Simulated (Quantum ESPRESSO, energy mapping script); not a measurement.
**MnCl2 monolayer: energy mapping under PBE+U (4.6 eV), QE, GBRV (strain in the plane to area × 0.95)**

Aim: the exchange couplings of MnCl2 monolayer from the energies of a few collinear orders, and the ordering temperature that they give.

Calculated with Quantum ESPRESSO 7.5; PBE with U = 4.6 eV on Mn d, ortho-atomic projectors; plane waves, U on orthogonalised atomic orbitals unless named otherwise, collinear spin, no spin–orbit coupling.

## 1. Set-up

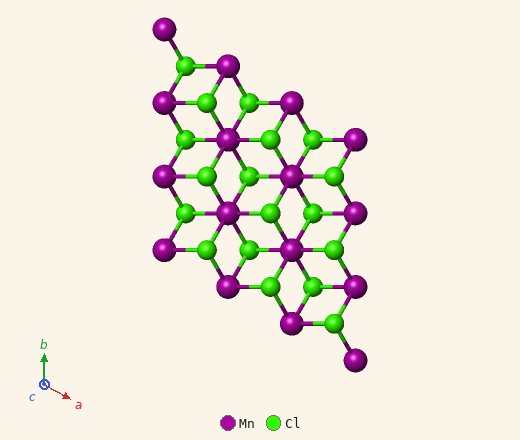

Start, viewed from above; manganese purple, chlorine green. 3×3×1 cells are drawn. Some periodic images of atoms are drawn too.

The cell holds 3 atoms: 1 Mn and 2 Cl. Cell: a = 3.593 Å, b = 3.593 Å, c = 17.912 Å, α = 90.0°, β = 90.0°, γ = 120.0°. It derives from MnCl2. one layer cut from the bulk crystal, unrelaxed, 15 A of vacuum. Vacuum lies along c.

This cell differs from the given one by: strain in the plane to area × 0.95. Atoms follow the cell and are not relaxed.

A Hubbard U penalises fractional filling of the shell. It raises the cost of virtual hops to the neighbours, so couplings that rest on such hops usually weaken. These runs use Quantum ESPRESSO.

## 2. Parallel start in cell A (6 atoms)

Each cell gets its own parallel run on the same mesh, so that most of the mesh error cancels in the differences.

The potential files are GBRV's for PBE; pw.x takes the functional from them.

pw.in reads:

```
&control
  calculation = 'scf'
  prefix = 'pw'
  outdir = './tmp/'
  pseudo_dir = './pseudo/'
  verbosity = 'low'
/
&system
  ibrav = 0
  nat = 6
  ntyp = 2
  ecutwfc = 45
  ecutrho = 360
  nbnd = 46
  occupations = 'smearing'
  smearing = 'fd'
  degauss = 0.00367493
  nspin = 2
  starting_magnetization(1) = 0.3000
/
&electrons
  conv_thr = 1.5e-08
  electron_maxstep = 120
  mixing_beta = 0.3
  mixing_mode = 'plain'
/
ATOMIC_SPECIES
  Mn 54.9380 Mn.upf
  Cl 35.4500 Cl.upf
CELL_PARAMETERS angstrom
  3.59266860 0.00000000 0.00000000
  -3.59266860 6.22268455 0.00000000
  0.00000000 0.00000000 17.91166700
ATOMIC_POSITIONS crystal
  Mn 0.00000000 0.00000000 0.50000000
  Mn 0.00000000 0.50000000 0.50000000
  Cl 0.66666667 0.16666667 0.58127800
  Cl 0.66666667 0.66666667 0.58127800
  Cl 0.33333333 0.33333333 0.41872200
  Cl 0.33333333 0.83333333 0.41872200
K_POINTS automatic
  8 4 1 0 0 0
HUBBARD {ortho-atomic}
U Mn-3d 4.6
```

Launch:

```console
OMP_NUM_THREADS=1 mpirun -n 4 pw.x -nk 4 -in pw.in > pw.out
```

Log:

```text
Program PWSCF v.7.5 starts
[...]
unit-cell volume          =    2702.2626 (a.u.)^3
     number of atoms/cell      =            6
[...]
number of electrons       =        58.00
     number of Kohn-Sham states=           46
     kinetic-energy cutoff     =      45.0000  Ry
     charge density cutoff     =     360.0000  Ry
     scf convergence threshold =      1.5E-08
[...]
Exchange-correlation=  SLA  PW   PBX  PBC
[...]
Hubbard projectors: ortho-atomic
     Hubbard parameters of DFT+U (Dudarev formulation) in eV:
[...]
atomic species   magnetization
[...]
4 Sym. Ops., with inversion, found
[...]
number of k points=    13  Fermi-Dirac smearing, width (Ry)=  0.0037
[...]
Number of occupied Hubbard levels =   10.0000
     Atomic wfc used for Hubbard projectors are orthogonalized
[...]
iteration #  1     ecut=    45.00 Ry     beta= 0.30
[...]
Number of occupied Hubbard levels =   10.2429
[...]
total energy              =    -555.88781564 Ry
     estimated scf accuracy    <       0.38391563 Ry
     total magnetization       =    10.00 Bohr mag/cell
     absolute magnetization    =    10.00 Bohr mag/cell
     iteration #  2     ecut=    45.00 Ry     beta= 0.30
[...]
total energy              =    -555.94708051 Ry
     estimated scf accuracy    <       0.05032400 Ry
     total magnetization       =    10.00 Bohr mag/cell
     absolute magnetization    =    10.00 Bohr mag/cell
     iteration #  3     ecut=    45.00 Ry     beta= 0.30
[...]
total energy              =    -555.96101597 Ry
     estimated scf accuracy    <       0.01634403 Ry
     total magnetization       =    10.00 Bohr mag/cell
     absolute magnetization    =    10.00 Bohr mag/cell
     iteration #  4     ecut=    45.00 Ry     beta= 0.30
[...]
total energy              =    -555.96466279 Ry
     estimated scf accuracy    <       0.00325071 Ry
     total magnetization       =    10.00 Bohr mag/cell
     absolute magnetization    =    10.00 Bohr mag/cell
     iteration #  5     ecut=    45.00 Ry     beta= 0.30
[...]
total energy              =    -555.96502157 Ry
     estimated scf accuracy    <       0.00019881 Ry
     total magnetization       =    10.00 Bohr mag/cell
     absolute magnetization    =    10.00 Bohr mag/cell
     iteration #  6     ecut=    45.00 Ry     beta= 0.30
[...]
total energy              =    -555.96509716 Ry
     estimated scf accuracy    <       0.00003935 Ry
     total magnetization       =    10.00 Bohr mag/cell
     absolute magnetization    =    10.00 Bohr mag/cell
     iteration #  7     ecut=    45.00 Ry     beta= 0.30
[...]
total energy              =    -555.96510941 Ry
     estimated scf accuracy    <       0.00000157 Ry
     total magnetization       =    10.00 Bohr mag/cell
     absolute magnetization    =    10.00 Bohr mag/cell
     iteration #  8     ecut=    45.00 Ry     beta= 0.30
[...]
total energy              =    -555.96511030 Ry
     estimated scf accuracy    <       0.00000293 Ry
     total magnetization       =    10.00 Bohr mag/cell
     absolute magnetization    =    10.00 Bohr mag/cell
     iteration #  9     ecut=    45.00 Ry     beta= 0.30
[...]
total energy              =    -555.96511165 Ry
     estimated scf accuracy    <       0.00000129 Ry
     total magnetization       =    10.00 Bohr mag/cell
     absolute magnetization    =    10.00 Bohr mag/cell
     iteration # 10     ecut=    45.00 Ry     beta= 0.30
[...]
total energy              =    -555.96511181 Ry
     estimated scf accuracy    <       0.00000014 Ry
     total magnetization       =    10.00 Bohr mag/cell
     absolute magnetization    =    10.00 Bohr mag/cell
     iteration # 11     ecut=    45.00 Ry     beta= 0.30
[...]
Magnetic moment per site  (integrated on atomic sphere of radius R)
     atom   1 (R=0.291)  charge= 13.0258  magn=  4.4965
     atom   2 (R=0.291)  charge= 13.0260  magn=  4.4966
     atom   3 (R=0.291)  charge=  5.6139  magn=  0.0646
     atom   4 (R=0.291)  charge=  5.6137  magn=  0.0646
     atom   5 (R=0.291)  charge=  5.6137  magn=  0.0646
     atom   6 (R=0.291)  charge=  5.6139  magn=  0.0646
     End of self-consistent calculation
     =================== HUBBARD OCCUPATIONS ===================
     ------------------------ ATOM    1 ------------------------
     Tr[ns(  1)] (up, down, total) =   4.98684  0.23308  5.21992
     Atomic magnetic moment for atom   1 =   4.75376
     SPIN  1
     eigenvalues:
       0.997  0.997  0.998  0.998  0.998
     eigenvectors (columns):
       0.000 -0.000 -0.000 -0.000 -1.000
       0.809  0.000  0.000  0.588 -0.000
       0.000 -0.809  0.588 -0.000 -0.000
      -0.000  0.588  0.809 -0.000 -0.000
      -0.588 -0.000  0.000  0.809 -0.000
     occupation matrix ns (before diag.):
       0.998 -0.000  0.000  0.000  0.000
      -0.000  0.997 -0.000  0.000  0.001
       0.000 -0.000  0.997  0.001  0.000
       0.000  0.000  0.001  0.997 -0.000
[...]
SPIN  2
     eigenvalues:
[...]
eigenvectors (columns):
[...]
occupation matrix ns (before diag.):
[...]
------------------------ ATOM    2 ------------------------
     Tr[ns(  2)] (up, down, total) =   4.98684  0.23308  5.21992
     Atomic magnetic moment for atom   2 =   4.75376
     SPIN  1
     eigenvalues:
[...]
eigenvectors (columns):
[...]
occupation matrix ns (before diag.):
[...]
SPIN  2
     eigenvalues:
[...]
eigenvectors (columns):
[...]
occupation matrix ns (before diag.):
       0.018 -0.000  0.000 -0.000  0.000
      -0.000  0.065 -0.000  0.000 -0.034
       0.000 -0.000  0.065 -0.034  0.000
      -0.000  0.000 -0.034  0.043 -0.000
       0.000 -0.034  0.000 -0.000  0.043
     Number of occupied Hubbard levels =   10.4398
 ------ SPIN UP ------------
          k = 0.0000 0.0000 0.0000 ( 13795 PWs)   bands (ev):
   -84.0562 -84.0558 -52.7983 -52.7921 -52.7899 -52.7899 -52.7796 -52.7785
   -17.9899 -17.3801 -17.3139 -17.2489  -8.6582  -8.4865  -8.2487  -8.2487
    -8.1036  -7.9201  -7.3297  -7.3297  -7.1525  -7.0814  -7.0508  -6.2693
    -6.0647  -5.5829  -5.3935  -4.9868  -4.4322  -4.4322  -3.6855  -3.5215
    -3.3569  -3.3569   1.2168   2.1906   2.7455   3.2786   3.3868   3.5412
     4.5079   5.3093   5.4454   5.4822   6.2137   6.2137
          k = 0.0000 0.1443 0.0000 ( 13789 PWs)   bands (ev):
   -84.0561 -84.0558 -52.7971 -52.7918 -52.7912 -52.7903 -52.7795 -52.7787
   -17.9016 -17.4284 -17.3582 -17.2618  -8.4625  -8.3641  -8.2707  -8.1913
    -8.0847  -8.0062  -7.5463  -7.4117  -7.3609  -7.1861  -6.6276  -6.2059
    -6.1601  -5.3748  -5.1826  -4.8809  -4.7415  -4.5066  -3.8239  -3.7724
    -3.5257  -3.4264   1.7118   2.4224   3.3034   3.3769   3.6038   3.8200
     4.6143   5.1121   5.2143   5.5757   5.7793   5.8373
          k = 0.0000-0.2887 0.0000 ( 13746 PWs)   bands (ev):
[...]
4.5217   4.5218   5.0624   5.0624   5.6088   5.6089
          k = 0.1250 0.0722 0.0000 ( 13800 PWs)   bands (ev):
[...]
4.6143   5.3172   5.5757   5.6882   5.7793   6.0368
          k = 0.1250 0.2165 0.0000 ( 13759 PWs)   bands (ev):
[...]
4.6446   4.6563   5.0609   5.5002   5.6592   5.7720
          k = 0.2500 0.1443 0.0000 ( 13748 PWs)   bands (ev):
[...]
4.6033   5.0624   5.6088   5.8714   6.2545   6.2844
          k = 0.2500 0.2887 0.0000 ( 13744 PWs)   bands (ev):
[...]
5.0608   5.0609   5.6593   5.6594   5.9574   5.9577
          k = 0.2500 0.0000 0.0000 ( 13786 PWs)   bands (ev):
[...]
4.6446   4.9291   5.5002   5.7721   6.4586   6.4779
          k = 0.3750 0.2165 0.0000 ( 13763 PWs)   bands (ev):
[...]
5.3172   5.6882   5.8370   6.0363   6.1603   6.3439
          k = 0.3750-0.0722 0.0000 ( 13771 PWs)   bands (ev):
[...]
5.0609   5.6592   5.9560   6.0158   6.4586   6.4780
          k =-0.5000-0.2887 0.0000 ( 13800 PWs)   bands (ev):
[...]
k =-0.5000-0.1443 0.0000 ( 13774 PWs)   bands (ev):
[...]
k =-0.5000-0.5774 0.0000 ( 13750 PWs)   bands (ev):
[...]
------ SPIN DOWN ----------
          k = 0.0000 0.0000 0.0000 ( 13795 PWs)   bands (ev):
[...]
k = 0.0000 0.1443 0.0000 ( 13789 PWs)   bands (ev):
[...]
k = 0.0000-0.2887 0.0000 ( 13746 PWs)   bands (ev):
[...]
k = 0.1250 0.0722 0.0000 ( 13800 PWs)   bands (ev):
[...]
k = 0.1250 0.2165 0.0000 ( 13759 PWs)   bands (ev):
[...]
k = 0.2500 0.1443 0.0000 ( 13748 PWs)   bands (ev):
[...]
k = 0.2500 0.2887 0.0000 ( 13744 PWs)   bands (ev):
[...]
k = 0.2500 0.0000 0.0000 ( 13786 PWs)   bands (ev):
[...]
k = 0.3750 0.2165 0.0000 ( 13763 PWs)   bands (ev):
[...]
5.8615   6.1783   6.1847   6.6186   6.6565   6.7959
          k = 0.3750-0.0722 0.0000 ( 13771 PWs)   bands (ev):
[...]
5.7379   5.9123   6.5283   6.6590   6.8646   6.9160
          k =-0.5000-0.2887 0.0000 ( 13800 PWs)   bands (ev):
[...]
6.2391   6.2392   7.0087   7.0088   7.3052   7.3052
          k =-0.5000-0.1443 0.0000 ( 13774 PWs)   bands (ev):
[...]
6.1846   6.1847   6.6565   6.6565   6.7959   6.7961
          k =-0.5000-0.5774 0.0000 ( 13750 PWs)   bands (ev):
   -78.8172 -78.8172 -47.6781 -47.6781 -47.6735 -47.6735 -47.6496 -47.6496
   -17.1818 -17.1818 -17.0183 -17.0183  -6.9981  -6.9981  -6.5926  -6.5926
    -6.0414  -6.0414  -5.5017  -5.5017  -5.4368  -5.4368  -5.0303  -5.0303
     1.4987   1.4988   1.5189   1.5189   1.8450   1.8450   2.1568   2.1569
     2.2566   2.2566   4.2084   4.2084   5.1662   5.1663   5.1796   5.1797
     6.0774   6.0774   6.7763   6.7767   6.8264   6.8267
     the Fermi energy is    -0.8537 ev
!    total energy              =    -555.96511189 Ry
     estimated scf accuracy    <          6.2E-09 Ry
     smearing contrib. (-TS)   =      -0.00000000 Ry
     internal energy E=F+TS    =    -555.96511189 Ry
     The total energy is F=E-TS. E is the sum of the following terms:
     one-electron contribution =   -2127.99434220 Ry
     hartree contribution      =    1064.86096397 Ry
     xc contribution           =     -91.40046154 Ry
     ewald contribution        =     598.49123280 Ry
     Hubbard energy            =       0.07749508 Ry
     total magnetization       =    10.00 Bohr mag/cell
     absolute magnetization    =    10.00 Bohr mag/cell
     convergence has been achieved in  11 iterations
=------------------------------------------------------------------------------=
   JOB DONE.
=------------------------------------------------------------------------------=
```

The job ended after 2.7 min (4 MPI ranks of Arm Neoverse V1, shared host; peak memory 2.2 GiB).

Spin moment in the sphere by atom:

| atom | spin moment in the sphere (μB) |
| --- | --- |
| Mn1 | 4.50 |
| Mn2 | 4.50 |
| Cl3 | 0.06 |
| Cl4 | 0.06 |
| Cl5 | 0.06 |
| Cl6 | 0.06 |

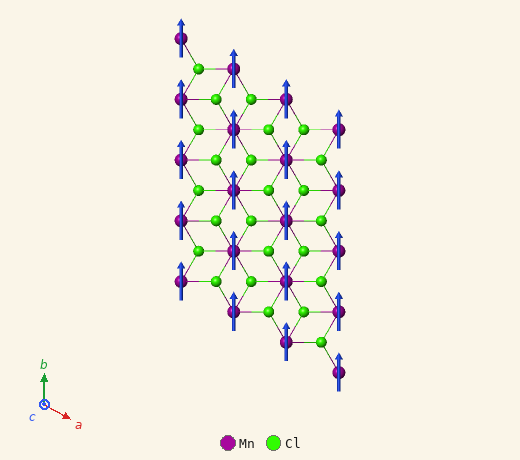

Spin moment in the sphere as arrows, the longest 4.50 μB. Up and down stand for the sign. Arrows give size and sign along the axis of quantisation, drawn up and down the page. 3×2×1 cells are drawn. Some periodic images of atoms are drawn too.

The run ends ferromagnetic.

## 3. Order 2: compensated +−, cell A of 6 atoms

This order reverses 4 of the 6 neighbours at 3.59 Å and 4 of the 6 neighbours at 6.22 Å, counted for an average magnetic atom.

pw.in, as its differences from that of step 2:

```diff
@@ -10,6 +10,6 @@
   nat = 6
-  ntyp = 2
+  ntyp = 3
   ecutwfc = 45
   ecutrho = 360
-  nbnd = 46
+  nbnd = 41
   occupations = 'smearing'
@@ -19,2 +19,3 @@
   starting_magnetization(1) = 0.3000
+  starting_magnetization(2) = -0.3000
 /
@@ -27,3 +28,4 @@
 ATOMIC_SPECIES
-  Mn 54.9380 Mn.upf
+  Mn1 54.9380 Mn.upf
+  Mn2 54.9380 Mn.upf
   Cl 35.4500 Cl.upf
@@ -34,4 +36,4 @@
 ATOMIC_POSITIONS crystal
-  Mn 0.00000000 0.00000000 0.50000000
-  Mn 0.00000000 0.50000000 0.50000000
+  Mn1 0.00000000 0.00000000 0.50000000
+  Mn2 0.00000000 0.50000000 0.50000000
   Cl 0.66666667 0.16666667 0.58127800
@@ -43,2 +45,3 @@
 HUBBARD {ortho-atomic}
-U Mn-3d 4.6
+U Mn1-3d 4.6
+U Mn2-3d 4.6
```

Log:

```text
[banner, memory and clock lines left out]
Program PWSCF v.7.5 starts
[...]
unit-cell volume          =    2702.2626 (a.u.)^3
     number of atoms/cell      =            6
[...]
number of electrons       =        58.00
     number of Kohn-Sham states=           41
     kinetic-energy cutoff     =      45.0000  Ry
     charge density cutoff     =     360.0000  Ry
     scf convergence threshold =      1.5E-08
[...]
Exchange-correlation=  SLA  PW   PBX  PBC
[...]
Hubbard projectors: ortho-atomic
     Hubbard parameters of DFT+U (Dudarev formulation) in eV:
[...]
atomic species   magnetization
[...]
4 Sym. Ops., with inversion, found
[...]
number of k points=    13  Fermi-Dirac smearing, width (Ry)=  0.0037
[...]
Number of occupied Hubbard levels =   10.0000
     Atomic wfc used for Hubbard projectors are orthogonalized
[...]
iteration #  1     ecut=    45.00 Ry     beta= 0.30
[...]
Number of occupied Hubbard levels =   10.2467
[...]
total energy              =    -555.88761915 Ry
     estimated scf accuracy    <       0.38736359 Ry
     total magnetization       =    -0.00 Bohr mag/cell
     absolute magnetization    =     9.75 Bohr mag/cell
     iteration #  2     ecut=    45.00 Ry     beta= 0.30
[...]
total energy              =    -555.94710510 Ry
     estimated scf accuracy    <       0.05149857 Ry
     total magnetization       =    -0.00 Bohr mag/cell
     absolute magnetization    =     9.74 Bohr mag/cell
     iteration #  3     ecut=    45.00 Ry     beta= 0.30
[...]
total energy              =    -555.96157802 Ry
     estimated scf accuracy    <       0.01680235 Ry
     total magnetization       =     0.00 Bohr mag/cell
     absolute magnetization    =     9.76 Bohr mag/cell
[...]
total energy              =    -555.96592361 Ry
[...]
iteration # 10     ecut=    45.00 Ry     beta= 0.30
[...]
total energy              =    -555.96592362 Ry
     estimated scf accuracy    <       0.00000023 Ry
     total magnetization       =    -0.00 Bohr mag/cell
     absolute magnetization    =     9.79 Bohr mag/cell
     iteration # 11     ecut=    45.00 Ry     beta= 0.30
[...]
Magnetic moment per site  (integrated on atomic sphere of radius R)
     atom   1 (R=0.291)  charge= 13.0246  magn=  4.4908
     atom   2 (R=0.291)  charge= 13.0248  magn= -4.4909
[...]
------------------------ ATOM    2 ------------------------
     Tr[ns(  2)] (up, down, total) =   0.23449  4.98556  5.22005
     Atomic magnetic moment for atom   2 =  -4.75107
     SPIN  1
     eigenvalues:
[...]
eigenvectors (columns):
[...]
occupation matrix ns (before diag.):
[...]
SPIN  2
     eigenvalues:
[...]
eigenvectors (columns):
[...]
occupation matrix ns (before diag.):
[...]
-0.000  0.000  0.000  0.997 -0.000
       0.000  0.000  0.000 -0.000  0.997
     Number of occupied Hubbard levels =   10.4401
 ------ SPIN UP ------------
          k = 0.0000 0.0000 0.0000 ( 13795 PWs)   bands (ev):
   -84.0718 -78.8372 -52.8110 -52.8057 -52.7934 -47.6925 -47.6883 -47.6712
   -17.9223 -17.3349 -17.1996 -17.1800  -8.3184  -8.1452  -8.0961  -7.8849
    -7.3681  -6.9775  -6.7595  -6.2322  -5.5102  -5.3186  -5.0905  -4.9449
[...]
4.6123
          k = 0.0000 0.1443 0.0000 ( 13789 PWs)   bands (ev):
[...]
4.7569
          k = 0.0000-0.2887 0.0000 ( 13746 PWs)   bands (ev):
[...]
4.6392
          k = 0.1250 0.0722 0.0000 ( 13800 PWs)   bands (ev):
[...]
k = 0.3750-0.0722 0.0000 ( 13771 PWs)   bands (ev):
[...]
k =-0.5000-0.2887 0.0000 ( 13800 PWs)   bands (ev):
[...]
k =-0.5000-0.1443 0.0000 ( 13774 PWs)   bands (ev):
[...]
k =-0.5000-0.5774 0.0000 ( 13750 PWs)   bands (ev):
[...]
------ SPIN DOWN ----------
[...]
k = 0.0000-0.2887 0.0000 ( 13746 PWs)   bands (ev):
[...]
k = 0.2500 0.0000 0.0000 ( 13786 PWs)   bands (ev):
[...]
k = 0.3750 0.2165 0.0000 ( 13763 PWs)   bands (ev):
[...]
k = 0.3750-0.0722 0.0000 ( 13771 PWs)   bands (ev):
[...]
k =-0.5000-0.2887 0.0000 ( 13800 PWs)   bands (ev):
[...]
k =-0.5000-0.1443 0.0000 ( 13774 PWs)   bands (ev):
[...]
5.9231
          k =-0.5000-0.5774 0.0000 ( 13750 PWs)   bands (ev):
[...]
-5.4821  -5.1325  -5.0661  -4.0380  -3.7033   1.4793   1.5025   1.8264
     2.1404   2.2335   2.9155   4.1858   4.6868   4.8356   4.9340   5.0595
     5.9201
     the Fermi energy is    -2.1045 ev
!    total energy              =    -555.96592371 Ry
     estimated scf accuracy    <       0.00000001 Ry
     smearing contrib. (-TS)   =      -0.00000000 Ry
     internal energy E=F+TS    =    -555.96592371 Ry
     The total energy is F=E-TS. E is the sum of the following terms:
     one-electron contribution =   -2127.96501939 Ry
     hartree contribution      =    1064.82560821 Ry
     xc contribution           =     -91.39611137 Ry
     ewald contribution        =     598.49123280 Ry
     Hubbard energy            =       0.07836602 Ry
     total magnetization       =    -0.00 Bohr mag/cell
     absolute magnetization    =     9.79 Bohr mag/cell
     convergence has been achieved in  11 iterations
```

Wall time 2.4 min (4 MPI ranks); peak memory 2.2 GiB; 9.7 min of CPU time.

Spin moment in the sphere by atom:

| atom | spin moment in the sphere (μB) |
| --- | --- |
| Mn1 | 4.49 |
| Mn2 | -4.49 |
| Cl3 | 0.02 |
| Cl4 | -0.02 |
| Cl5 | -0.02 |
| Cl6 | 0.02 |

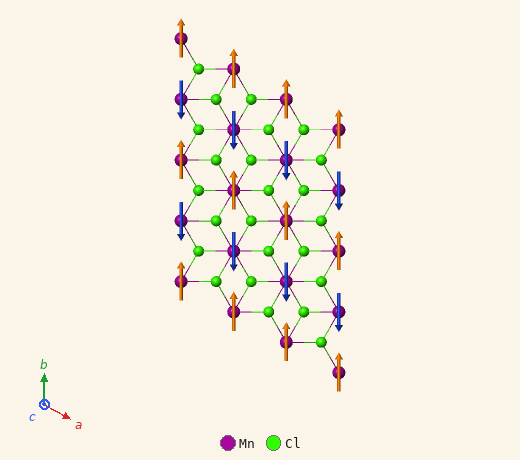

Spin moment in the sphere as arrows, the longest 4.49 μB. Up and down stand for the sign. Arrows give size and sign along the axis of quantisation, drawn up and down the page. The two directions have two colours. 3×2×1 cells are drawn. Some periodic images of atoms are drawn too.

The run ends antiferromagnetic, 5.52 meV a magnetic atom below the parallel order of its cell.

(Continued in part 2 of 2.)

[Logs and program files are shortened in this print: banners, set-up blocks, solver, clock and traceback lines can be left out without a mark of their own.]

[Logs are printed without paths, hosts, clocks, repeated set-up lines and the standing remarks that a program may print on its own settings, such as how far it seeks lower states.]

[Hosts, paths, dates, database ids (printed as entryN), source tags and the programs' standing remarks are cut or masked in the printed files.]

[Where a cell is said to come from a database of computed structures, the database is the Materials Project.]
